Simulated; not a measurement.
# GeSO (1T monolayer (Janus)): the gap up the ladder of methods

Wanted: a ladder of band gaps for GeSO (1T monolayer (Janus)), cheapest first.

Main program and level: unnamed code; density functionals, hybrids and G0W0, plane waves, PAW.

## Step 1: The starting structure

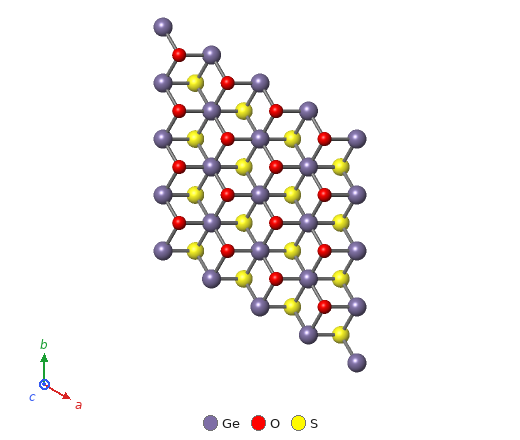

The cell as given, from above (germanium purple, oxygen red, sulfur yellow). 4×4×1 cells are drawn. Some periodic images of atoms are drawn too.

The cell holds 3 atoms: 1 Ge, 1 O and 1 S. Cell: a = 3.124 Å, b = 3.124 Å, c = 27.900 Å, α = 90.0°, β = 90.0°, γ = 120.0°. Vacuum lies along c.

The structure was relaxed with LDA. The runs that relaxed it are not among those shown. The Coulomb interaction is cut off across the vacuum.

## Step 2: LDA on the 9×9×1 mesh

Levels along a band path, at the cheap level, show where the edges lie and whether the meshes to come will hold them.

This step: DFT, LDA, plane waves, PAW; PAW set soft_1.

File input.yaml:

```yaml
crystal:
  lattice:
    - [3.1242280959, 0.0, 0.0]
    - [-1.5621140479, 2.7056608982, 0.0]
    - [0.0, 0.0, 27.9]
  atoms:
    - { symbol: Ge, position: [0.0, 0.0, 0.5092491062] }
    - { symbol: O, position: [0.3333333333, 0.6666666667, 0.5417298871] }
    - { symbol: S, position: [0.6666666667, 0.3333333333, 0.4582701129] }
  periodic: [true, true, false]
kpoints:
  mp_grid: { grid: [9, 9, 1] }
  band_path:
    path:
      - [0, 0, 0]
      - [0.5, 0, 0]
      - [0.3333333333333, 0.3333333333333, 0]
      - [0, 0, 0]
    npoints: 10
hamiltonian:
  xc: lda
  pseudopotentials: { kind: paw, paw: { folder: soft_1 }, xc_functional: pbe }
scf:
  occupations: { method: fermi_dirac, width: 0.02 }
  n_extra_bands: 5
output:
  eigenvalues: true
  forces: true
  stress: true
  write_density: true
  write_potential: true
  elf: true
  volumetric_format: npy
```

Run with:

```bash
$ dft run input.yaml --threads 4 --pin off --max-ram 17510MiB --backend cpu --events-out ev --progress --plain --runs-dir out
```

Numbers of over 12 decimals in the logs are rounded to 6 here.

Log:

```text
scf.n_extra_bands = 5 over 13 filled bands (N_el = 26.0): the run solves 18 bands
Engine: dft, aarch64-unknown-linux-gnu
Pseudopotentials: kind: paw
Pseudopotential: Ge, paw, valence charge 14, recommended cutoff 420 eV (normal), soft_1/Ge.paw
Pseudopotential: O, paw, valence charge 6, recommended cutoff 420 eV (normal), soft_1/O.paw
Pseudopotential: S, paw, valence charge 6, recommended cutoff 420 eV (normal), soft_1/S.paw
Functional definition: SPW92
  exchange = slater_x
  correlation = pw_c
Crystal: 3 atoms, lattice volume = 235.842 Å³
Basis set: ecut = 420 eV, 4569 PW (Γ)
Bands: 18, of which v1, the nominal top of the filled ones, is band 13 counted from 1 (12 counted from 0)
Symmetry: 6 space group operations
Space group: P3m1 (ITA 156), of the structure as read, at distance tolerance 6.2e-5 Å
k-points: 12 of 81 (time reversal used)
Non-local potential: Ge, projectors of the file, l = 0: 2, l = 1: 2, l = 2: 3, l = 3: 1
Non-local potential: O, projectors of the file, l = 0: 2, l = 1: 2, l = 2: 1
Non-local potential: S, projectors of the file, l = 0: 2, l = 1: 2, l = 2: 1
PAW form: soft (Blöchl's): semilocal exchange-correlation on the pseudo side does not see the compensation charge
PAW frozen core: Ge, regenerated for the run's functional, and the local potential with it (the file was generated under x = pbe(κ = 0.804, μ = 0.219515), c = pbe(β = 0.066725))
PAW frozen core: O, regenerated for the run's functional, and the local potential with it (the file was generated under x = pbe(κ = 0.804, μ = 0.219515), c = pbe(β = 0.066725))
PAW frozen core: S, regenerated for the run's functional, and the local potential with it (the file was generated under x = pbe(κ = 0.804, μ = 0.219515), c = pbe(β = 0.066725))
PAW one-centre angular grid: Ge, 590 points (default); XC on 64 Gauss nodes
PAW one-centre angular grid: O, 110 points (default); XC on 64 Gauss nodes
PAW one-centre angular grid: S, 110 points (default); XC on 64 Gauss nodes
Initial density: superposition of atomic densities (neutral atoms: chi_scale 0, normalization atom)
Initial wavefunctions: pseudopotential atomic-orbital guess
Functional: x = slater, c = lda
SCF iter   1: F=—  HF=-5641.167676 eV  |F-HF|=—  |Δ(HF+E_count)|=         —  Δρ=4.60e-2  dr2=5.11e0  ethr=3.10e-3  ⟨swp⟩=15.8  Hψ=2223  notcnv=0
preconditioner: auto → none  [insulator: Δε(μ)=1.014 eV  Ē_g=19.723 eV  σ=0.020 eV  W_gap=1.00  n_scr=16 (ndim 8)  ℏωp=12.3 eV  f_vac=0.783  D(μ)=0.00/eV (n_scr^D=0)  ε∞_Penn≈1.4]
SCF iter   2: F=—  HF=-5641.366802 eV  |F-HF|=—  |Δ(HF+E_count)|=   1.99e-1  Δρ=5.37e-2  dr2=1.22e1  ethr=3.10e-3  ⟨swp⟩=6.0  Hψ=795  notcnv=0  defer=11  recentre
SCF iter   3: F=—  HF=-5640.269176 eV  |F-HF|=—  |Δ(HF+E_count)|=    1.10e0  Δρ=2.26e-2  dr2=3.03e0  ethr=3.10e-3  ⟨swp⟩=5.6  Hψ=677  notcnv=0  defer=12
SCF iter   4: F=—  HF=-5639.852443 eV  |F-HF|=—  |Δ(HF+E_count)|=   4.17e-1  Δρ=9.54e-3  dr2=9.28e-2  ethr=3.10e-3  ⟨swp⟩=4.2  Hψ=470  notcnv=0  defer=9
SCF iter   5: F=—  HF=-5639.841278 eV  |F-HF|=—  |Δ(HF+E_count)|=   1.12e-2  Δρ=3.71e-3  dr2=2.94e-2  ethr=3.57e-4  ⟨swp⟩=3.8  Hψ=584  notcnv=0  defer=11
SCF iter   6: F=—  HF=-5639.836247 eV  |F-HF|=—  |Δ(HF+E_count)|=   5.03e-3  Δρ=5.54e-4  dr2=4.67e-4  ethr=1.13e-4  ⟨swp⟩=3.9  Hψ=417  notcnv=0  defer=11
SCF iter   7: F=—  HF=-5639.836217 eV  |F-HF|=—  |Δ(HF+E_count)|=   2.96e-5  Δρ=1.38e-4  dr2=4.13e-5  ethr=1.80e-6  ⟨swp⟩=3.5  Hψ=495  notcnv=0  defer=11
SCF iter   8: F=—  HF=-5639.836219 eV  |F-HF|=—  |Δ(HF+E_count)|=   1.50e-6  Δρ=9.73e-5  dr2=2.22e-5  ethr=1.59e-7  ⟨swp⟩=2.8  Hψ=409  notcnv=0  defer=11
SCF iter   9: F=—  HF=-5639.836212 eV  |F-HF|=—  |Δ(HF+E_count)|=   6.42e-6  Δρ=2.32e-5  dr2=1.54e-6  ethr=8.53e-8  ⟨swp⟩=2.7  Hψ=412  notcnv=0  defer=11
SCF iter  10: F=-5639.836212 eV  HF=-5639.836212 eV  |F-HF|=3.06e-8  |Δ(HF+E_count)|=   4.60e-7  Δρ=4.63e-6  dr2=3.55e-8  ethr=3.85e-10  ⟨swp⟩=26.3  Hψ=2715  notcnv=0
SCF 1 converged in 10 iterations: F = -5639.836212 eV  dr2 = 3.55e-8
[...]
NSCF: frozen V_eff on 31 k-points
WARN: The output density's exchange-correlation potential varies sharply where the density is thin. Do not read a vacuum level from v_tot or v_xc, or from such a field of the output density. On a cell that repeats whose density bears no net charge and no dipole along the vacuum's axis use v_es (v_loc + v_h of the components); under efield.dipole_correction with no amplitude use v_es + v_field, which holds any externa [...]
SCF converged after 10 iterations
Free energy (F): -5639.836212 eV
Harris-Foulkes:  -5639.836212 eV  (|F-HF|=3.06e-8)
Internal energy: -5639.836212 eV  (E = F + TS)
E sigma→0 (E₀):  -5639.836212 eV
Entropy (-TS):   -0.000000 eV (-0.000 meV/atom)
Fermi energy:    -5.847239 eV
--- Per-component energies (eV) ---
  E_band       = -530.392695
  E_kinetic    = 368.489332
  E_local      = -45205.200720  (includes V_loc(G=0)·N_el)
  E_nonlocal   = 317.076665
  E_hartree    = 22294.386411
  E_xc         = -229.191280
  E_vxc        = -238.339221  (∫ρ·V_xc dr)
  E_paw        = -2669.542595  (= ΣΔE_a)
  E_vpaw       = -361.186931  (= ΣTr[D̂ρ^β])
  E_aug_tail   = 0.000781  (compensation charges beyond the density's cutoff)
  E_ewald      = 19481.986748
  E_core_change = 2.158446  (= ΣΔE_core)
  E_smearing   = -0.000000  (= −TS)
  E_closure    = -0.000000  (closes the sum)
  Σ components = -5639.836212   (vs F -5639.836212, Δ=0.00e0)
--- Forces (eV/Å), atoms counted from 1 ---
  atom   1  Ge     0.00000000     0.00000000     0.00005315
  atom   2  O     -0.00000000    -0.00000000    -0.00022175
  atom   3  S      0.00000000     0.00000000     0.00007343
  max |Σ_I F_I| component: 9.52e-5 eV/Å
--- 2D stress c σ (N/m, compression-positive) ---
        0.025282       0.000000       0.000000
        0.000000       0.025282       0.000000
        0.000000       0.000000       0.000000
  P = ½ c Tr σ = 0.0253 N/m
--- Band table (eV; the first three rows and the last of 12) ---
  k-point 0: bands = [... 9 lower, -9.7955, -8.5523, -6.0859, -6.0859, -5.6224, -1.0449 (-1.0453°), -0.7130, 0.0028, ... 1 higher]
  k-point 1: bands = [... 9 lower, -9.9732, -8.4146, -7.2624, -6.2831, -5.0075, -1.1474 (-1.1474°), -0.6330 (-0.6353°), 0.3030, ... 1 higher]
  k-point 2: bands = [... 9 lower, -10.3926, -9.1037, -8.2200, -6.6924, -4.1944, -1.9423, -0.0937 (-0.0943°), 0.9235, ... 1 higher]
  k-point 11: bands = [... 9 lower, -11.8598, -11.4340, -8.4844, -7.8347, -3.7753, -0.6154, 0.6896, 1.5596, ... 1 higher]
  ° read free of the cell's end (the report's vacuum.weakly_bound_levels)
```

The job ended after 4 s (4 threads of Arm Neoverse V1, shared host; peak memory 0.46 GiB; 15 s of CPU time).

The column dr2 measures how far the density is from self-consistency, as an energy; F and HF (Harris–Foulkes) agree once it is small.

This step gave:

| Item | Value |
| --- | --- |
| filled bands | 13 |
| gap | 0.4636 eV |
| valence top at | Γ |
| conduction bottom at | Γ |
| least direct gap | 0.4635 eV |
| cell height | 27.9 Å |
| thickness between outer atoms | 2.329 Å |
| ionisation potential (top face) | 6.488 eV |
| electron affinity (top face) | 6.025 eV |

The gap is direct, at Γ.

## Step 3: LDA+SOC on the 9×9×1 mesh

Spin-orbit coupling can split or shift the edges; a non-collinear run measures by how much.

This step: DFT, LDA with spin-orbit coupling, plane waves, PAW; PAW set soft_1.

Changes to input.yaml since step 2:

```diff
@@ -21,6 +21,9 @@
   xc: lda
-  pseudopotentials: { kind: paw, paw: { folder: soft_1 }, xc_functional: pbe }
+  pseudopotentials: { kind: paw_fr, paw: { folder: soft_1 }, xc_functional: pbe }
 scf:
   occupations: { method: fermi_dirac, width: 0.02 }
-  n_extra_bands: 5
+  n_extra_bands: 10
+magnetization:
+  noncollinear: true
+  spin_orbit: true
 output:
```

Log:

```text
[...]
non-collinear run that drives no moment, with spin-orbit: no starting moment large enough to seed its density (crystal.atoms[].spin), no starting occupations that ask for one, no magnetisation constraint and no magnetic field, so the semilocal B_xc is pinned to zero
Crystal: 3 atoms, lattice volume = 235.842 Å³
Basis set: ecut = 420 eV, 4569 PW (Γ)
Bands: 36, of which v1, the nominal top of the filled ones, is band 26 counted from 1 (25 counted from 0)
Symmetry: 6 space group operations + 6 with time reversal
[...]
k-points: 12 of 81 (time reversal used)
Projection manifold: j_resolved (fully-relativistic pseudo-atomic orbitals)
[...]
atom   1  Ge     0.00000000     0.00000000     0.00302875
  atom   2  O     -0.00000000    -0.00000000    -0.00138293
  atom   3  S      0.00000000     0.00000000    -0.00160154
  max |Σ_I F_I| component: 4.43e-5 eV/Å
--- 2D stress c σ (N/m, compression-positive) ---
        0.019763       0.000000       0.000000
        0.000000       0.019763       0.000000
        0.000000       0.000000       0.000000
  P = ½ c Tr σ = 0.0198 N/m
--- Band table (eV; the first three rows and the last of 12) ---
  k-point 0: bands = [... 22 lower, -6.1376, -6.1376, -6.0417, -6.0417, -5.6177, -5.6177, -1.0531 (-1.0534°), -1.0531 (-1.0534°), ... 6 higher]
  k-point 1: bands = [... 22 lower, -7.2681, -7.2618, -6.2838, -6.2838, -5.0196, -4.9933, -1.2018 (-1.2018°), -1.1054 (-1.1054°), ... 6 higher]
  k-point 2: bands = [... 22 lower, -8.2216, -8.2181, -6.6936, -6.6930, -4.1980, -4.1894, -1.9940, -1.8969, ... 6 higher]
  k-point 11: bands = [... 22 lower, -8.4944, -8.4747, -7.8355, -7.8347, -3.7790, -3.7703, -0.6726, -0.5662, ... 6 higher]
  ° read free of the cell's end (the report's vacuum.weakly_bound_levels)
[key lines of the parts left out:]
SCF converged after 10 iterations
Magnetization: |M| = 0.0000 μB,  M = (+0.0000, +0.0000, +0.0000) μB
Free energy (F): -5639.931501 eV
Fermi energy:    -5.829635 eV
```

Run time: 23 s. Hardware: 4 threads; peak memory 1 GiB.

Numbers from this step:

- filled bands: 26
- gap: 0.4240 eV
- valence top at: Γ
- conduction bottom at: Γ
- least direct gap: 0.4240 eV
- cell height: 27.9 Å
- thickness between outer atoms: 2.329 Å
- ionisation potential (top face): 6.445 eV
- electron affinity (top face): 6.021 eV

The gap stands −0.04 eV against LDA.

## Step 4: r2SCAN on the 9×9×1 mesh

The meta-GGA depends on the orbitals through the kinetic-energy density, which usually opens the gap somewhat.

This step: DFT, r2SCAN, plane waves, PAW; PAW set soft_1.

File input.yaml:

```yaml
crystal:
  lattice:
    - [3.1242280959, 0.0, 0.0]
    - [-1.5621140479, 2.7056608982, 0.0]
    - [0.0, 0.0, 27.9]
  atoms:
    - { symbol: Ge, position: [0.0, 0.0, 0.5092491062] }
    - { symbol: O, position: [0.3333333333, 0.6666666667, 0.5417298871] }
    - { symbol: S, position: [0.6666666667, 0.3333333333, 0.4582701129] }
  periodic: [true, true, false]
kpoints:
  mp_grid: { grid: [9, 9, 1] }
  band_path:
    path: [[0.0, 0.0, 0.0], [0.5, 0.0, 0.0], [0.3333333333, 0.3333333333, 0.0]]
    npoints: 1
hamiltonian:
  xc: r2scan
  pseudopotentials: { kind: paw, paw: { folder: soft_1 } }
scf:
  occupations: { method: fixed }
  n_extra_bands: 5
output:
  eigenvalues: true
  forces: true
  stress: true
```

Log:

```text
[...]
Crystal: 3 atoms, lattice volume = 235.842 Å³
Basis set: ecut = 500 eV, 5957 PW (Γ), exchange–correlation on 96×96×864 points (64 copies of the dense FFT grid, shifted against one another)
Bands: 18, of which v1, the nominal top of the filled ones, is band 13 counted from 1 (12 counted from 0)
Symmetry: 6 space group operations
[...]
k-point 1: bands = [... 9 lower, -10.0913, -8.5288, -7.2469, -6.2850, -4.4968, -0.5186 (-0.5188°), -0.1121 (-0.1426°), 0.5835, ... 1 higher]
  k-point 2: bands = [... 9 lower, -10.5123, -9.1460, -8.3382, -6.7100, -3.6614, -1.3102 (-1.3102°), 0.5126 (0.5025°), 1.2257, ... 1 higher]
  k-point 11: bands = [... 9 lower, -12.0058, -11.5479, -8.6026, -7.9142, -3.2306, 0.0095, 1.5170, 2.3914, ... 1 higher]
  ° read free of the cell's end (the report's vacuum.weakly_bound_levels)
[key lines of the parts left out:]
SCF converged after 10 iterations
Free energy (F): -5776.573057 eV
Fermi energy:    -6.081863 eV
P = ½ c Tr σ = 2.0214 N/m
```

Wall time 6.5 s (4 threads); peak memory 0.89 GiB.

This step gave:

- gap: 0.9750 eV
- valence top at: Γ
- conduction bottom at: Γ
- least direct gap: 0.9750 eV
- ionisation potential (top face): 6.411 eV
- electron affinity (top face): 5.436 eV

The gap stands +0.51 eV against LDA.

## Step 5: HSE06 on the 6×6×1 mesh

The screened hybrid is the usual rung above semilocal functionals: a quarter of exact exchange, cut off beyond a few ångström.

This step: DFT, HSE06, plane waves, PAW; PAW set soft_1.

Changes to input.yaml since step 4:

```diff
@@ -11,3 +11,3 @@
 kpoints:
-  mp_grid: { grid: [9, 9, 1] }
+  mp_grid: { grid: [6, 6, 1] }
   band_path:
@@ -16,3 +16,3 @@
 hamiltonian:
-  xc: r2scan
+  xc: hse06
   pseudopotentials: { kind: paw, paw: { folder: soft_1 } }
@@ -21,5 +21,8 @@
   n_extra_bands: 5
+  convergence: { dr2_threshold: 1.0e-10 }
 output:
   eigenvalues: true
-  forces: true
-  stress: true
+  write_density: true
+  write_potential: true
+  elf: true
+  volumetric_format: npy
```

Log:

```text
[...]
davidson cushion auto → on  (no smearing: the cushion is to keep the highest requested band from converging to the state above it; pin scf.eigensolver.cushion to override)
Crystal: 3 atoms, lattice volume = 235.842 Å³
Basis set: ecut = 420 eV, 4569 PW (Γ)
Bands: 18, of which v1, the nominal top of the filled ones, is band 13 counted from 1 (12 counted from 0)
Symmetry: 6 space group operations
[...]
k-points: 7 of 36 (time reversal used)
[...]
k-point 0: bands = [... 9 lower, -10.5734, -9.3909, -6.4321, -6.4321, -4.8790, -0.6259, 0.0412, 0.1671, ... 1 higher]
  k-point 1: bands = [... 9 lower, -10.9635, -9.1270, -8.6878, -6.8586, -3.7005, -0.7462, -0.0573, 0.7084, ... 1 higher]
  k-point 2: bands = [... 9 lower, -11.6595, -10.7195, -8.8463, -7.5071, -3.7719, -0.6901, 0.7782, 2.0021, ... 1 higher]
  k-point 6: bands = [... 9 lower, -12.8785, -12.2532, -9.3261, -8.3697, -2.8299, 0.3156, 1.9377, 2.6924, ... 1 higher]
  the weakly bound empty levels are not read free of the cell's end (exact_exchange)
[key lines of the parts left out:]
Free energy (F): -5764.784700 eV
Fermi energy:    -6.432053 eV
```

Wall time 40 s (4 threads); peak memory 2.6 GiB.

This step gave:

```
gap                             : 1.553 eV
valence top at                  : Γ
conduction bottom at            : Γ
least direct gap                : 1.553 eV
ionisation potential (top face) : 6.782 eV
electron affinity (top face)    : 5.229 eV
```

The gap stands +1.09 eV against LDA.

## Step 6: PBE0 on the 6×6×1 mesh

PBE0 differs from HSE06 by long-range exchange, so the pair shows what that tail is worth.

This step: DFT, PBE0, plane waves, PAW; PAW set soft_1.

Changes to input.yaml since step 5:

```diff
@@ -16,3 +16,3 @@
 hamiltonian:
-  xc: hse06
+  xc: pbe0
   pseudopotentials: { kind: paw, paw: { folder: soft_1 } }
@@ -21,8 +21,3 @@
   n_extra_bands: 5
-  convergence: { dr2_threshold: 1.0e-10 }
 output:
   eigenvalues: true
-  write_density: true
-  write_potential: true
-  elf: true
-  volumetric_format: npy
```

Log:

```text
[...]
Crystal: 3 atoms, lattice volume = 235.842 Å³
Basis set: ecut = 420 eV, 4569 PW (Γ)
Bands: 18, of which v1, the nominal top of the filled ones, is band 13 counted from 1 (12 counted from 0)
Symmetry: 6 space group operations
[...]
k-points: 7 of 36 (time reversal used)
[...]
k-point 0: bands = [... 9 lower, -10.9609, -9.7964, -6.8037, -6.8037, -4.5421, -0.4396, 0.2786, 0.3699, ... 1 higher]
  k-point 1: bands = [... 9 lower, -11.3562, -9.5288, -9.0821, -7.2320, -3.3452, -0.3993, 0.1486, 0.8434, ... 1 higher]
  k-point 2: bands = [... 9 lower, -12.0574, -11.1307, -9.2442, -7.8859, -3.4179, -0.3288, 1.1183, 2.1536, ... 1 higher]
  k-point 6: bands = [... 9 lower, -13.3029, -12.6689, -9.7309, -8.7580, -2.4583, 0.6860, 2.3202, 3.0756, ... 1 higher]
  the weakly bound empty levels are not read free of the cell's end (exact_exchange)
[key lines of the parts left out:]
Free energy (F): -5765.060851 eV
Fermi energy:    -6.803717 eV
```

It took 38 s on 4 threads; peak memory 2.7 GiB; 2.4 min of CPU time.

Numbers from this step:

```yaml
gap: 2.262 eV
valence_top_at: Γ
conduction_bottom_at: Γ
least_direct_gap: 2.262 eV
ionisation_potential_top_face: 7.158 eV
electron_affinity_top_face: 4.896 eV
```

The gap stands +1.80 eV against LDA.

(Continued in part 2 of 2.)

[Paths, hosts, dates, memory and timing lines, banners, echoed tables and standing remarks are left out of the program output.]

[Logs are printed without paths, hosts, clocks, repeated set-up lines and the standing remarks that a program may print on its own settings, such as how far it seeks lower states.]

[Runs of the session that timed out or met a known fault of the program may be left out.]

[Cells called generated may have been cut or substituted from an entry of the Crystallography Open Database or the Materials Project.]

[Hosts, paths, dates, database ids (printed as entryN), source tags and the programs' standing remarks are cut or masked in the printed files.]
